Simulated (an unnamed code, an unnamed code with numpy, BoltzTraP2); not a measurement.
# CdGeS2 (invented, CuAu-ordered zincblende type): band edges, effective masses and transport, part 3 of 4

How do electrons and holes move in CdGeS2 (invented, CuAu-ordered zincblende type)? Find the band edges, their curvature and the transport coefficients against doping.

unnamed code; DFT PBEsol, scalar-relativistic, plane waves, PAW.

So far, gap on the ground-state mesh (eV): step 3 (rough relaxation) 0.0918; step 4 (relaxation) 0.179; step 5 (tight relaxation) 0.175; step 9 (curvature at the band edges) 0.175.

## (10) Boltzmann transport at constant relaxation time

Boltzmann transport with one relaxation time: doping only moves the chemical potential, and τ drops out of the Seebeck and Hall coefficients.

This step: DFT PBEsol, scalar-relativistic, plane waves, PAW (unnamed code with numpy post-processing).

This step gave:

* hole density-of-states mass at 300 K: 0.747 m_e, all valleys
* electron density-of-states mass at 300 K: 0.692 m_e, all valleys; rough where light
* gap used: 0.1754 eV

Rigid bands, constant relaxation time; rows that the mesh does not resolve are left out; y agrees with x. Transport, by row, the first 40 of 48 rows:

```
T (K)  doping (cm^-3, + holes)  mu - E_VBM (eV)  S x (uV/K)  S z (uV/K)  sigma/tau x (1/(Ω m s))  sigma/tau z (1/(Ω m s))  kappa_e/tau x (W/(m K s))  kappa_e/tau z (W/(m K s))  S² sigma/tau x (W/(m K² s))  S² sigma/tau z (W/(m K² s))  R_H, B along z (cm³/C)  Lorenz number (1e-8 V²/K²)  conductivity mass (m_e)  minority/majority carriers  mean S with tau ~ 1/DOS (uV/K)
  300                 -1.00e21           0.5654       -23.8      -126.7                  6.23e19                  2.65e18                    4.55e14                    2.87e13                      3.54e10                      4.25e10                -0.00612                        2.46                    0.665                    5.10e-12                            -0.2
  300                 -3.00e20           0.3425       -67.2       -12.9                  2.01e19                  1.02e18                    1.28e14                    6.88e12                      9.10e10                       1.70e8                 -0.0207                        2.12                    0.614                     9.50e-8                           -59.9
  300                 -1.00e20           0.2622      -135.2       -58.9                  6.71e18                  7.47e17                    4.18e13                    3.63e12                      1.23e11                       2.59e9                 -0.0623                        2.05                    0.597                     6.40e-6                           -82.6
  300                 -3.00e19           0.2084        -210        -137                  1.99e18                  3.45e17                    1.37e13                    1.52e12                      8.79e10                       6.49e9                  -0.208                        2.22                    0.586                     1.70e-4                          -123.6
  300                 -1.00e19           0.1712        -288      -214.5                  6.63e17                  1.35e17                    4.90e12                    8.44e11                      5.50e10                       6.19e9                  -0.621                        2.43                     0.58                      0.0022                          -196.4
  300                 -3.00e18           0.1372      -371.1      -238.9                  2.06e17                  4.72e16                    2.31e12                    1.23e12                      2.84e10                       2.69e9                   -1.96                        4.24                    0.567                       0.026                          -273.7
  300                 -1.00e18            0.112      -380.3       -34.3                  8.68e16                  2.75e16                    2.69e12                    1.98e12                      1.26e10                     32200000                   -4.19                        12.2                        -                        0.17                          -262.3
  300                 -1.00e17           0.0918        -228       256.5                  5.18e16                  3.02e16                    3.85e12                    1.86e12                       2.69e9                       1.99e9                   -4.57                        23.8                        -                        0.82                           -85.9
  300                  1.00e17           0.0866        -154       307.8                  4.84e16                  3.36e16                    4.07e12                    1.71e12                       1.15e9                       3.18e9                    -3.8                        25.2                        -                        0.82                             -16
  300                  1.00e18           0.0664       162.4       386.3                  5.29e16                  6.14e16                    3.73e12                    1.16e12                       1.40e9                       9.16e9                   0.734                        17.2                        -                        0.17                           218.4
  300                  3.00e18           0.0412       306.6         348                  1.04e17                  1.49e17                    2.27e12                    1.14e12                       9.81e9                      1.81e10                    1.62                        5.29                    0.728                       0.026                           279.3
  300                  1.00e19           0.0069       257.1       256.6                  3.23e17                  4.79e17                    2.32e12                    2.72e12                      2.13e10                      3.15e10                   0.609                        2.18                    0.753                      0.0021                             211
  300                  3.00e19           -0.032       175.9       171.6                  9.56e17                  1.41e18                    5.80e12                    8.08e12                      2.96e10                      4.15e10                   0.207                        1.98                    0.764                     1.60e-4                           132.1
  300                  1.00e20          -0.0967          99        93.4                  3.10e18                  4.43e18                    2.01e13                    2.76e13                      3.04e10                      3.86e10                  0.0616                        2.13                    0.795                     3.90e-6                            62.4
  300                  3.00e20           -0.201        52.9        44.4                  8.67e18                  1.13e19                    6.11e13                    7.63e13                      2.43e10                      2.23e10                  0.0199                        2.31                    0.885                     2.30e-8                            21.5
  300                  1.00e21           -0.373        56.9        24.6                  2.38e19                  2.21e19                    2.17e14                    1.73e14                      7.68e10                      1.34e10                 0.00468                         2.9                     1.21                    8.80e-12                           -33.7
  600                 -1.00e21           0.5551       -50.4      -198.2                  6.13e19                  4.66e18                    8.71e14                    9.77e13                      1.56e11                      1.83e11                -0.00613                        2.41                    0.664                     1.10e-6                           -16.3
  600                 -3.00e20           0.3334      -115.5       -74.9                  1.98e19                  9.87e17                    2.27e14                    2.23e13                      2.65e11                       5.54e9                 -0.0207                        1.95                    0.623                     2.50e-4                           -96.8
  600                 -1.00e20           0.2325      -197.3       -95.1                  6.72e18                  5.60e17                    7.83e13                    1.33e13                      2.62e11                       5.07e9                 -0.0615                        2.02                    0.607                      0.0053                          -151.3
  600                 -3.00e19           0.1578      -266.8        -1.3                  2.22e18                  3.16e17                    4.80e13                    2.16e13                      1.58e11                       497000                  -0.179                        4.12                        -                        0.07                          -183.7
  600                 -1.00e19           0.1144      -250.7       175.7                  1.16e18                  3.30e17                    6.06e13                    2.30e13                      7.31e10                      1.02e10                  -0.287                        9.06                        -                        0.34                          -126.6
  600                 -3.00e18           0.0941        -196       236.8                  9.23e17                  3.98e17                    7.08e13                    2.07e13                      3.55e10                      2.23e10                  -0.288                        12.1                        -                        0.71                           -57.9
  600                 -1.00e18           0.0879      -171.7       248.9                  8.76e17                  4.27e17                    7.36e13                    1.99e13                      2.58e10                      2.65e10                  -0.273                        12.8                        -                        0.89                           -33.5
  600                 -1.00e17           0.0852      -159.6       253.4                  8.58e17                  4.42e17                    7.47e13                    1.95e13                      2.19e10                      2.84e10                  -0.264                          13                        -                        0.99                           -22.2
  600                  1.00e17           0.0846      -156.8       254.3                  8.54e17                  4.46e17                    7.49e13                    1.94e13                      2.10e10                      2.88e10                  -0.262                        13.1                        -                        0.99                           -19.7
  600                  1.00e18           0.0818      -143.9       258.1                  8.39e17                  4.62e17                    7.59e13                    1.91e13                      1.74e10                      3.08e10                   -0.25                        13.3                        -                        0.89                            -8.3
  600                  3.00e18           0.0756      -113.4       264.6                  8.12e17                  5.03e17                    7.77e13                    1.83e13                      1.05e10                      3.52e10                   -0.22                        13.6                        -                        0.71                            16.6
  600                  1.00e19            0.055        -2.7       270.4                  7.94e17                  6.81e17                    7.83e13                    1.66e13                      5650000                      4.98e10                 -0.0846                        12.7                        -                        0.34                            89.1
  600                  3.00e19           0.0098         161       237.4                  1.12e18                  1.37e18                    5.95e13                    1.86e13                      2.89e10                      7.73e10                  0.0975                        6.36                        -                       0.066                             152
  600                  1.00e20          -0.0713       167.3       157.2                  3.00e18                  4.01e18                    5.37e13                    4.45e13                      8.41e10                      9.91e10                  0.0576                        2.53                    0.847                      0.0045                           109.9
  600                  3.00e20          -0.1812       116.9        89.1                  8.30e18                  1.02e19                    1.37e14                    1.23e14                      1.13e11                      8.08e10                  0.0192                        2.47                    0.947                     1.80e-4                            45.7
  600                  1.00e21          -0.3367       109.3        52.4                  2.36e19                  2.05e19                    4.20e14                    2.88e14                      2.82e11                      5.63e10                  0.0046                        2.78                     1.25                     2.60e-6                           -14.7
  900                 -1.00e21           0.5396       -77.6      -237.4                  5.98e19                  7.21e18                    1.21e15                    2.01e14                      3.60e11                      4.07e11                -0.00614                         2.3                    0.667                     9.60e-5                           -34.4
  900                 -3.00e20           0.3139      -149.9      -178.7                  1.96e19                  1.26e18                    3.51e14                    9.53e13                      4.40e11                      4.01e10                 -0.0204                        2.19                    0.632                      0.0058                          -118.1
  900                 -1.00e20           0.1961      -213.1         0.4                  7.29e18                  7.82e17                    2.08e14                    9.45e13                      3.31e11                       101000                 -0.0534                         3.7                        -                       0.073                          -158.3
  900                 -3.00e19           0.1239      -201.4       175.1                  3.78e18                  9.32e17                    2.58e14                    8.42e13                      1.53e11                      2.86e10                  -0.086                        7.84                        -                        0.39                          -116.4
  900                 -1.00e19           0.0979      -163.5       211.9                  3.14e18                  1.12e18                    2.92e14                    7.55e13                      8.39e10                      5.01e10                 -0.0868                        9.91                        -                        0.73                           -73.8
  900                 -3.00e18           0.0885      -143.8       220.2                  2.97e18                  1.20e18                    3.03e14                    7.24e13                      6.15e10                      5.84e10                 -0.0835                        10.6                        -                        0.91                           -55.6
  900                 -1.00e18           0.0858      -137.6       222.1                  2.93e18                  1.23e18                    3.06e14                    7.16e13                      5.55e10                      6.08e10                 -0.0821                        10.7                        -                        0.97                           -50.2
  900                 -1.00e17           0.0845      -134.7       222.9                  2.91e18                  1.24e18                    3.08e14                    7.12e13                      5.29e10                      6.19e10                 -0.0814                        10.8                        -                           1                           -47.7
```

Mean of the diagonal. The Seebeck coefficient by p-type doping:

```
p-type doping (cm^-3)  300 K (μV/K)  600 K (μV/K)  900 K (μV/K)
               1.0e17          -0.1         -19.8           -15
               1.0e18           237          -9.9         -12.8
               3.0e18           320          12.6          -7.8
               1.0e19           257          88.3          10.2
               3.0e19           174           186          62.5
               1.0e20          97.1           164           163
               3.0e20          50.1           108           163
               1.0e21          46.1          90.3           128
```

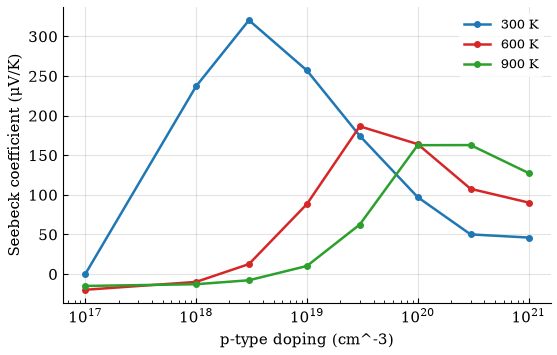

Seebeck coefficient against p-type doping.

The density of states has structure finer than the step of the table below, so its rows give means over 0.25 eV, whole bins alone (the curve runs from -1.5 to 1.66 eV). Peaks (eV: height): -0.440: 3.34, 1.500: 4.15.

The density of states by energy, zero at the valence-band maximum; means over each step:

```
energy (eV)  density of states (states/eV/cell)
      -1.25                                1.20
      -1.00                                1.54
      -0.75                                1.59
      -0.50                                2.21
      -0.25                               0.315
       0.00                              0.0561
       0.25                               0.164
       0.50                               0.349
       0.75                               0.748
       1.00                                1.42
       1.25                                2.29
       1.50                                3.23
```

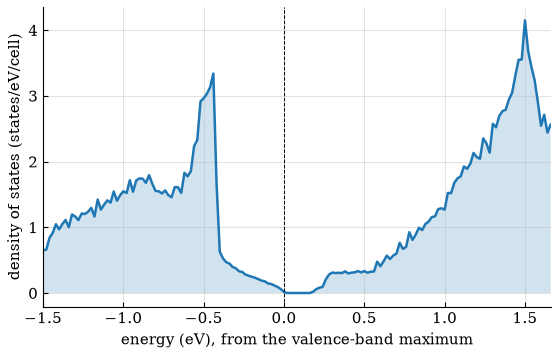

Density of states against energy.

The hot, lightly doped rows show conduction by both carriers. Its onset is set by the gap, which a semilocal level does not get right.

Settings: bands on 14×14×10 points, 1384 star functions (5 a point), sums on 81×81×60; no shift of the gap.

The thermal density-of-states mass of electrons, 0.69 mₑ, differs from 0.61 mₑ from the curvature and the valley count: further valleys within a few kT add their states.

Wall times in the study that this comes from, which may hold more runs than are used here (unnamed code, PBEsol, CdGeS2, 4 atoms, cutoff 420 eV), all on 2 threads of Intel Xeon Platinum 8488C (Sapphire Rapids), shared host:

| run | k-mesh | dense mesh | runs | wall time |
| --- | --- | --- | --- | --- |
| SCF | 6×6×4 | – | 1 | 3.2 s |
| cell relaxation | 6×6×4 | – | 1 | 12 s |
| cell relaxation | 8×8×6 | – | 2 | 17 to 25 s each |
| SCF, dense-mesh levels and bands, from a saved state | 8×8×6 | 14×14×10 | 1 | 20 s |
| SCF and states at listed k-points, from a saved state | 8×8×6 | – | 3 | 5.2 to 21 s each |

(Continued in part 4 of 4.)

[Launcher and loader lines and one remark on files are left out of these logs.]

[Logs are printed without paths, hosts, clocks, repeated set-up lines and the standing remarks that a program may print on its own settings, such as how far it seeks lower states.]

[Hosts, paths, dates, database ids (printed as entryN), source tags and the programs' standing remarks are cut or masked in the printed files.]
